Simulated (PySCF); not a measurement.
Run report: H$_{3}$S (charge +1), NMR shielding calculation

- system: H$_{3}$S (sulfonium), charge +1, SMILES [SH3+]
- method: GIAO BHandHLYP/cc-pVDZ NMR shielding, non-relativistic, gas phase (PySCF 2.14.0)

The geometry comes from this level: GFN2-xTB. It belongs to a series of runs on one base structure; here: BHandHLYP/cc-pVDZ; guess huckel. Figures and captions count atoms from 1; the log counts them from 0 in places.

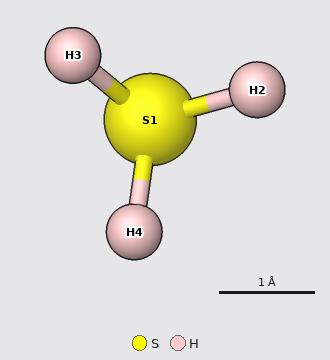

The structure as given in the input (ball-and-stick view, seen on its broad side; atoms are numbered from 1 in the order of the input). Bond lengths as drawn: H–S 1.36 Å.

## Summary

| quantity | value |
| --- | --- |
| outcome | converged |
| total energy | −399.664050 hartree |
| HOMO | −19.47 eV |
| LUMO | −5.64 eV |
| isotropic shielding, S | 688.2 ppm |
| isotropic shielding, H | 26.0 ppm |
| hardware | 1 CPU thread, shared host |
| peak memory | 0.26 GiB |

Settings chosen away from the usual ones: BHandHLYP/cc-pVDZ; guess huckel.

## Input file
```
{"job": {"kind": "nmr", "xc": "BHandHLYP", "basis": "cc-pVDZ", "pop": false, "scf": {"guess": "huckel"}}, "charge": 1, "multiplicity": 1}
S     -0.001442     0.003962     0.541466
H     -0.554651     0.997481    -0.196270
H      1.146101    -0.016200    -0.179682
H     -0.579774    -0.980470    -0.188369
```

The first line tells a small driver script what to run in PySCF; the rest is the geometry in Å.

Launched with:
```bash
OMP_NUM_THREADS=1 python <driver script> task.json out
```

## The program's output
```
final grid: 27864 points
cycle   1  E = -399.5912406381  dE = -3.165e-01  |g| = 5.014e-01  |ddm| = 4.088e+00
cycle   2  E = -399.6424002423  dE = -5.116e-02  |g| = 2.781e-01  |ddm| = 2.568e+00
cycle   3  E = -399.6639851407  dE = -2.158e-02  |g| = 1.365e-02  |ddm| = 8.075e-01
cycle   4  E = -399.6640465560  dE = -6.142e-05  |g| = 2.898e-03  |ddm| = 3.157e-02
cycle   5  E = -399.6640500801  dE = -3.524e-06  |g| = 2.381e-04  |ddm| = 6.110e-03
cycle   6  E = -399.6640501230  dE = -4.285e-08  |g| = 1.872e-05  |ddm| = 1.127e-03
cycle   7  E = -399.6640501233  dE = -3.045e-10  |g| = 1.560e-06  |ddm| = 9.861e-05
converged SCF energy = -399.6640501233

GIAO shielding tensors (ppm)
atom      isotropic    diamagn.    paramagn.     s11        s22        s33       span
  0 S      688.167    1052.577    -364.410    628.982    717.630    717.889     88.907
  1 H       26.029      26.105      -0.076     20.609     21.047     36.433     15.824
  2 H       26.030      26.105      -0.075     20.610     21.049     36.431     15.821
  3 H       26.041      26.126      -0.085     20.620     21.062     36.442     15.822
```

Timing: the BHandHLYP/cc-pVDZ NMR shielding run behind this (4 atoms in its input) took 0.43 s on one thread of Intel Xeon 6975P-C. The machine was shared, so the time is rough.
